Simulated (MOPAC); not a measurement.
# C4H6P (charge −1): property calculation

System: C4H6P, charge −1.
Method: MNDO, closed shell, COSMO solvent acetonitrile (MOPAC 23.2.5).

The geometry comes from this level: GFN2-xTB.

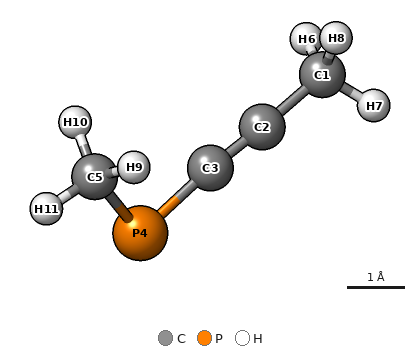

Fig. 1: The structure as given in the input (ball-and-stick view, seen at a tilt; atoms are numbered from 1 in the order of the input). Bond lengths as drawn: C–C 1.21 to 1.46 Å, C–H 1.09 to 1.10 Å and C–P 1.73 to 1.88 Å.

**The input (job.mop)**
```
MNDO 1SCF VECTORS PULAY CHARGE=-1 EPS=35.7 PL ITRY=100 MULLIK DAMP=0.2 AUX(PRECISION=9) THREADS=1
job C4H6P
CC#C[P-]C
C     -0.588780 1    -0.823740 1     2.296920 1
C     -0.064930 1    -0.753340 1     0.940440 1
C      0.377070 1    -0.641060 1    -0.182700 1
P      1.036310 1    -0.635280 1    -1.786650 1
C      0.443270 1     1.089870 1    -2.235300 1
H      0.169860 1    -0.541370 1     3.038640 1
H     -0.925110 1    -1.840350 1     2.527970 1
H     -1.443610 1    -0.149110 1     2.415170 1
H     -0.647010 1     1.150880 1    -2.212360 1
H      0.855860 1     1.836730 1    -1.554300 1
H      0.787060 1     1.306760 1    -3.247820 1
```

Hardware: 1 thread of Intel Xeon @ 3.00GHz (Skylake/Cascade Lake), 64 GiB of memory available, shared host.

Launched with:
```bash
mopac job.mop
```

**Output**
```
MOPAC v23.2.5
MNDO CALCULATION RESULTS

 *  MNDO       - The MNDO Hamiltonian to be used
 *
 *
 *
 *                 CHARGE ON SYSTEM = -1
 *
 *
 *
 *  EPS=35.7   - USE COSMO IMPLICIT SOLVATION MODEL
 *  PULAY      - PULAY'S METHOD TO BE USED IN SCF
 *  1SCF       - DO 1 SCF AND THEN STOP
 *  THREADS=1  - MULTI-THREADING NOT USED
 *  ITRY=      - DO A MAXIMUM OF   100 ITERATIONS FOR SCF
 *  DAMP=      - DAMP SCF OSCILLATIONS USING DAMP=  0.20
 *  AUX        - OUTPUT AUXILIARY INFORMATION
 *  VECTORS    - FINAL EIGENVECTORS TO BE PRINTED
 *  MULLIK     - THE MULLIKEN ANALYSIS TO BE PERFORMED
 *  PL         - MONITOR CONVERGENCE IN DENSITY MATRIX
MNDO 1SCF VECTORS PULAY CHARGE=-1 EPS=35.7 PL ITRY=100 MULLIK DAMP=0.2 AUX(PRECISION=9) THREADS=1
 job C4H6P
 CC#C[P-]C
   ATOM   CHEMICAL          X               Y               Z
  NUMBER   SYMBOL      (ANGSTROMS)     (ANGSTROMS)     (ANGSTROMS)

     1       C         -0.58878000  *  -0.82374000  *   2.29692000  *
     2       C         -0.06493000  *  -0.75334000  *   0.94044000  *
     3       C          0.37707000  *  -0.64106000  *  -0.18270000  *
     4       P          1.03631000  *  -0.63528000  *  -1.78665000  *
     5       C          0.44327000  *   1.08987000  *  -2.23530000  *
     6       H          0.16986000  *  -0.54137000  *   3.03864000  *
     7       H         -0.92511000  *  -1.84035000  *   2.52797000  *
     8       H         -1.44361000  *  -0.14911000  *   2.41517000  *
     9       H         -0.64701000  *   1.15088000  *  -2.21236000  *
    10       H          0.85586000  *   1.83673000  *  -1.55430000  *
    11       H          0.78706000  *   1.30676000  *  -3.24782000  *

          CARTESIAN COORDINATES

    NO.       ATOM           X           Y           Z

     1         C         -0.5888     -0.8237      2.2969
     2         C         -0.0649     -0.7533      0.9404
     3         C          0.3771     -0.6411     -0.1827
     4         P          1.0363     -0.6353     -1.7867
     5         C          0.4433      1.0899     -2.2353
     6         H          0.1699     -0.5414      3.0386
     7         H         -0.9251     -1.8403      2.5280
     8         H         -1.4436     -0.1491      2.4152
     9         H         -0.6470      1.1509     -2.2124
    10         H          0.8559      1.8367     -1.5543
    11         H          0.7871      1.3068     -3.2478

           Empirical Formula: C4 H6 P  =    11 atoms

      MOLECULAR POINT GROUP   :   C1

      RHF CALCULATION, NO. OF DOUBLY OCCUPIED LEVELS = 14

 ITERATION   1 PLS= 0.100E+01 0.000E+00 ENERGY     4747.076338 DELTAE 4647.0763381
 ITERATION   2 PLS= 0.122E+01 0.000E+00 ENERGY       43.362293 DELTAE-4703.7140452
 ITERATION   3 PLS= 0.114E+00 0.000E+00 ENERGY       10.080918 DELTAE  -33.2813753
 ITERATION   4 PLS= 0.709E-01 0.000E+00 ENERGY      -13.198932 DELTAE  -23.2798501
 ITERATION   5 PLS= 0.207E-01 0.000E+00 ENERGY       -3.512384 DELTAE    9.6865481
 ITERATION   6 PLS= 0.148E-01 0.000E+00 ENERGY       -3.795188 DELTAE   -0.2828034
 ITERATION   7 PLS= 0.102E-01 0.000E+00 ENERGY       -4.345577 DELTAE   -0.5503890
 ITERATION   8 PLS= 0.515E-05 0.000E+00 ENERGY       -4.062500 DELTAE    0.2830767
 ITERATION   9 PLS= 0.145E-05 0.000E+00 ENERGY       -4.067057 DELTAE   -0.0045566
 ITERATION  10 PLS= 0.230E-06 0.000E+00 ENERGY       -4.067936 DELTAE   -0.0008793
 ITERATION   1 PLS= 0.245E-07 0.000E+00 ENERGY      -65.809635 DELTAE -165.8096349
 ITERATION   2 PLS= 0.488E-01 0.000E+00 ENERGY      -68.568817 DELTAE   -2.7591819
 ITERATION   3 PLS= 0.425E-03 0.000E+00 ENERGY      -69.306988 DELTAE   -0.7381716
 ITERATION   4 PLS= 0.141E-03 0.000E+00 ENERGY      -69.681179 DELTAE   -0.3741903
 ITERATION   5 PLS= 0.317E-05 0.000E+00 ENERGY      -69.688778 DELTAE   -0.0075992
 ITERATION   6 PLS= 0.213E-06 0.000E+00 ENERGY      -69.689375 DELTAE   -0.0005974

 -------------------------------------------------------------------------------
 MNDO 1SCF VECTORS PULAY CHARGE=-1 EPS=35.7 PL ITRY=100 MULLIK DAMP=0.2 AUX(PRECISION=9) THREADS=1
 job C4H6P
 CC#C[P-]C

     1SCF WAS SPECIFIED, SO BFGS WAS NOT USED
     SCF FIELD WAS ACHIEVED

                              MNDO CALCULATION

          FINAL HEAT OF FORMATION =        -69.68945 KCAL/MOL =    -291.58067 KJ/MOL
          VAN DER WAALS AREA      =        133.10 SQUARE ANGSTROMS

          DIELECTRIC ENERGY       =         -3.06995 EV
          COSMO AREA              =        133.10 SQUARE ANGSTROMS
          COSMO VOLUME            =        116.22 CUBIC ANGSTROMS

          IONIZATION POTENTIAL    =          7.719517 EV
          HOMO LUMO ENERGIES (EV) =         -7.720  1.912
          NO. OF FILLED LEVELS    =         14
          MOLECULAR WEIGHT        =         85.0652         POINT GROUP:  C1

          MOLECULAR DIMENSIONS (Angstroms)

            Atom       Atom       Distance
            H    11    H     7     6.79673
            P     4    H     8     2.87726
            H     6    H     9     2.37186

          SCF CALCULATIONS        =          2

          WALL-CLOCK TIME         =      0.012 SECONDS
          COMPUTATION TIME        =      0.011 SECONDS

   ATOM   CHEMICAL          X               Y               Z
  NUMBER   SYMBOL      (ANGSTROMS)     (ANGSTROMS)     (ANGSTROMS)

     1       C         -0.58878000  *  -0.82374000  *   2.29692000  *
     2       C         -0.06493000  *  -0.75334000  *   0.94044000  *
     3       C          0.37707000  *  -0.64106000  *  -0.18270000  *
     4       P          1.03631000  *  -0.63528000  *  -1.78665000  *
     5       C          0.44327000  *   1.08987000  *  -2.23530000  *
     6       H          0.16986000  *  -0.54137000  *   3.03864000  *
     7       H         -0.92511000  *  -1.84035000  *   2.52797000  *
     8       H         -1.44361000  *  -0.14911000  *   2.41517000  *
     9       H         -0.64701000  *   1.15088000  *  -2.21236000  *
    10       H          0.85586000  *   1.83673000  *  -1.55430000  *
    11       H          0.78706000  *   1.30676000  *  -3.24782000  *

                             CARTESIAN COORDINATES

   1    C       -0.588780000    -0.823740000     2.296920000
   2    C       -0.064930000    -0.753340000     0.940440000
   3    C        0.377070000    -0.641060000    -0.182700000
   4    P        1.036310000    -0.635280000    -1.786650000
   5    C        0.443270000     1.089870000    -2.235300000
   6    H        0.169860000    -0.541370000     3.038640000
   7    H       -0.925110000    -1.840350000     2.527970000
   8    H       -1.443610000    -0.149110000     2.415170000
   9    H       -0.647010000     1.150880000    -2.212360000
  10    H        0.855860000     1.836730000    -1.554300000
  11    H        0.787060000     1.306760000    -3.247820000

           Empirical Formula: C4 H6 P  =    11 atoms

      MOLECULAR POINT GROUP   :   C1

                EIGENVECTORS

   Root No.       6         7         8         9        10        11        12        13

                 6 A       7 A       8 A       9 A      10 A      11 A      12 A      13 A

               -14.328   -14.321   -14.064   -13.919   -12.493   -11.112   -10.731    -9.583

  S   C    1   -0.0001    0.0010    0.0009   -0.0003    0.0191    0.0124   -0.0001   -0.0026
  Px  C    1   -0.1372    0.5809    0.0919   -0.1109    0.0364    0.0707   -0.1459    0.0349
  Py  C    1    0.6304    0.1367   -0.0440   -0.0481    0.0822   -0.1160   -0.0633   -0.0969
  Pz  C    1   -0.0323    0.2278   -0.1350   -0.0379   -0.1728   -0.0513   -0.0578    0.0201
  S   C    2   -0.0009    0.0038    0.0198   -0.0017   -0.0292   -0.0345   -0.0063   -0.0005
  Px  C    2   -0.0685    0.2634   -0.0512   -0.0099   -0.0409   -0.1652    0.4970   -0.2010
  Py  C    2    0.2832    0.0629   -0.0192   -0.0050   -0.1003    0.3365    0.2165    0.5023
  Pz  C    2    0.0050    0.1116    0.1658   -0.0125    0.2162    0.0591    0.2067   -0.0583
  S   C    3   -0.0016   -0.0039    0.0244    0.0004    0.1581    0.1097    0.0033   -0.0172
  Px  C    3   -0.0387    0.1585    0.0629    0.0307    0.1956   -0.1005    0.5475   -0.1940
  Py  C    3    0.1717    0.0379    0.0241    0.0143   -0.1223    0.4372    0.2395    0.4242
  Pz  C    3   -0.0034    0.0699   -0.1502    0.0194   -0.3122   -0.1944    0.2420    0.0079
  S   P    4   -0.0118    0.0187   -0.1961    0.0037   -0.2449   -0.3775    0.0077    0.2625
  Px  P    4   -0.0090    0.0665   -0.0726    0.1490   -0.0364   -0.2690    0.3093    0.2184
  Py  P    4    0.0528    0.0217   -0.0397    0.0675   -0.3033    0.4239    0.1321   -0.4040
  Pz  P    4    0.0010    0.0133    0.2446    0.0528    0.4305    0.2073    0.1155   -0.0858
  S   C    5   -0.0046    0.0006    0.0014   -0.0002   -0.0321    0.0220    0.0001   -0.0760
  Px  C    5    0.0013    0.1057   -0.2693    0.5656   -0.0149    0.1177   -0.0692   -0.1095
  Py  C    5   -0.0145    0.0347    0.1949    0.2445    0.3431   -0.2317   -0.0299    0.3245
  Pz  C    5    0.0716    0.0132    0.5117    0.2115   -0.3398   -0.0395   -0.0257   -0.0887
  S   H    6    0.0413    0.5385   -0.0333   -0.1087   -0.0565   -0.0060   -0.2183    0.0169
  S   H    7   -0.5007   -0.2333   -0.0119    0.0665   -0.1155    0.1118    0.1258    0.1333
  S   H    8    0.4480   -0.3129   -0.1029    0.0496    0.0238   -0.1577    0.0943   -0.1441
  S   H    9   -0.0021   -0.0961    0.2737   -0.5200   -0.0071   -0.1247    0.0857    0.0837
  S   H   10    0.0314    0.0673    0.3308    0.4881   -0.0174   -0.1333   -0.0800    0.0840
  S   H   11   -0.0657    0.0260   -0.4890    0.0288    0.3692    0.0676   -0.0051    0.0622

   Root No.      14        15        16        17        18        19        20        21

                14 A      15 A      16 A      17 A      18 A      19 A      20 A      21 A

                -7.720     1.912     2.190     3.066     3.312     4.614     4.623     4.663

  S   C    1   -0.0009    0.0010   -0.0042   -0.0118   -0.0751    0.0034   -0.0010    0.0007
  Px  C    1    0.0292    0.0459   -0.1350   -0.0496   -0.0588    0.6022   -0.2278    0.1779
  Py  C    1    0.0134   -0.1128   -0.0580    0.0910   -0.0542    0.2303    0.6414    0.0959
  Pz  C    1    0.0138    0.0079   -0.0492    0.0157    0.1839    0.2452   -0.0623    0.0755
  S   C    2    0.0050   -0.0017    0.0066    0.0306    0.1725   -0.0009   -0.0008    0.0007
  Px  C    2   -0.3213    0.2186   -0.5263   -0.0834    0.0284   -0.1934    0.0780   -0.0698
  Py  C    2   -0.1452   -0.5525   -0.2294    0.2074   -0.0759   -0.0737   -0.2092   -0.0374
  Pz  C    2   -0.1374    0.0524   -0.2159   -0.0288    0.0046   -0.0868    0.0134   -0.0310
  S   C    3   -0.0020    0.0567    0.0085   -0.0791   -0.4288   -0.0028    0.0132   -0.0008
  Px  C    3   -0.1117   -0.2072    0.6103    0.0987   -0.1788    0.1259   -0.0437    0.0588
  Py  C    3   -0.0506    0.5682    0.2667   -0.2896    0.1015    0.0476    0.1334    0.0311
  Pz  C    3   -0.0494   -0.0946    0.2526    0.0856    0.3465    0.0551   -0.0239    0.0258
  S   P    4    0.0001    0.0841   -0.0050    0.2075    0.2170    0.0019   -0.0090    0.0001
  Px  P    4    0.7648   -0.0346   -0.1423   -0.2384   -0.2340   -0.0086    0.0275   -0.0664
  Py  P    4    0.3449    0.2056   -0.0704    0.5521   -0.0754   -0.0001   -0.0321   -0.0316
  Pz  P    4    0.3147   -0.1470   -0.0702   -0.0270    0.6465    0.0003   -0.0284   -0.0258
  S   C    5    0.0001   -0.1210    0.0017   -0.1616    0.0278    0.0002   -0.0021   -0.0000
  Px  C    5   -0.0401   -0.1049   -0.0183   -0.1745   -0.0371   -0.1938   -0.1164    0.6061
  Py  C    5   -0.0184    0.3139   -0.0151    0.5590   -0.0283   -0.0844    0.0011    0.2703
  Pz  C    5   -0.0163   -0.0894   -0.0080   -0.1829    0.1208   -0.0800    0.2123    0.2489
  S   H    6    0.0871   -0.0141    0.2008    0.0123    0.0006   -0.4904    0.0271   -0.1500
  S   H    7   -0.0501   -0.1450   -0.1134    0.0860   -0.0394    0.2614    0.4102    0.0954
  S   H    8   -0.0358    0.1607   -0.0847   -0.0958    0.0389    0.2269   -0.4297    0.0533
  S   H    9    0.1050   -0.0001   -0.0220   -0.0287   -0.0628   -0.1458   -0.0938    0.4522
  S   H   10   -0.1026    0.0002    0.0235   -0.0296   -0.0670    0.1408   -0.0694   -0.4401
  S   H   11   -0.0026    0.0073   -0.0010   -0.0596    0.1307    0.0029    0.1840   -0.0107

              NET ATOMIC CHARGES AND DIPOLE CONTRIBUTIONS

  ATOM NO.   TYPE          CHARGE      No. of ELECS.   s-Pop       p-Pop
    1          C           0.173377        3.8266     1.17637     2.65025
    2          C          -0.342597        4.3426     1.22607     3.11653
    3          C          -0.072511        4.0725     1.25867     2.81384
    4          P          -0.759185        5.7592     1.79109     3.96810
    5          C           0.102925        3.8971     1.23487     2.66221
    6          H          -0.010269        1.0103     1.01027
    7          H          -0.008965        1.0090     1.00897
    8          H          -0.008505        1.0085     1.00851
    9          H          -0.026718        1.0267     1.02672
   10          H          -0.026761        1.0268     1.02676
   11          H          -0.020790        1.0208     1.02079
 DIPOLE           X         Y         Z       TOTAL
 POINT-CHG.    -2.233     1.454     3.775     4.621
 HYBRID        -1.099     1.287     1.271     2.117
 SUM           -3.332     2.741     5.047     6.640

          ATOMIC ORBITAL ELECTRON POPULATIONS

     Atom    s        px        py        pz
    1  C   1.17637   0.89914   0.90912   0.84199
    2  C   1.22607   1.09514   1.06078   0.96060
    3  C   1.25867   0.93320   0.95970   0.92095
    4  P   1.79109   1.70723   1.24027   1.02060
    5  C   1.23487   0.88879   0.87858   0.89484
    6  H   1.01027
    7  H   1.00897
    8  H   1.00851
    9  H   1.02672
   10  H   1.02676
   11  H   1.02079

           MULLIKEN POPULATION ANALYSIS

        MULLIKEN POPULATIONS AND CHARGES

      NO.  ATOM   POPULATION      CHARGE
        1    C     3.904561      0.095439
        2    C     4.357277     -0.357277
        3    C     4.086502     -0.086502
        4    P     5.728897     -0.728897
        5    C     3.977847      0.022153
        6    H     0.982585      0.017415
        7    H     0.981224      0.018776
        8    H     0.980718      0.019282
        9    H     1.002068     -0.002068
       10    H     1.002169     -0.002169
       11    H     0.996151      0.003849

 *                    *
 * JOB ENDED NORMALLY *
 *                    *

 TOTAL JOB TIME:             0.02 SECONDS

 == MOPAC DONE ==
```

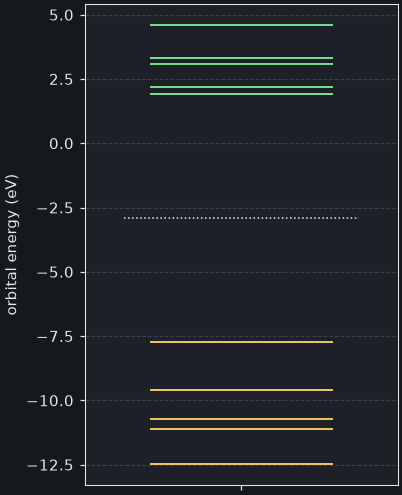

Fig. 2: Orbital energies near the frontier; the dotted line parts filled from empty levels, and levels within 0.02 eV of each other stand side by side. Highest filled −7.72 eV, lowest empty 1.91 eV, 9.63 eV apart.

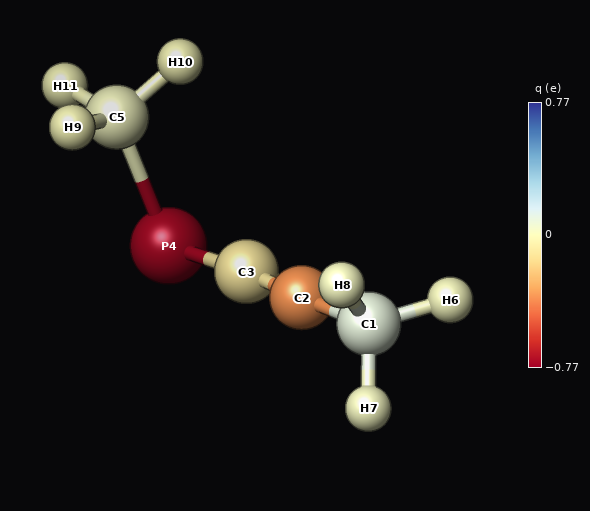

Fig. 3: Mulliken charges, as the colour of each atom (ball-and-stick view, seen at a tilt; atoms are numbered from 1 in the order of the input). By element: C −0.36 to +0.10, P −0.73 and H 0.00 to +0.02 e.

**Results in brief**

```csv
quantity,value
outcome,converged
heat of formation,−69.69 kcal/mol
basis functions,26
HOMO,−7.72 eV
LUMO,1.91 eV
peak memory,0.072 GiB
```

**Notes**

Settings chosen away from the usual ones: converger; damp; itry. MOPAC's energies along a path are heats of formation.
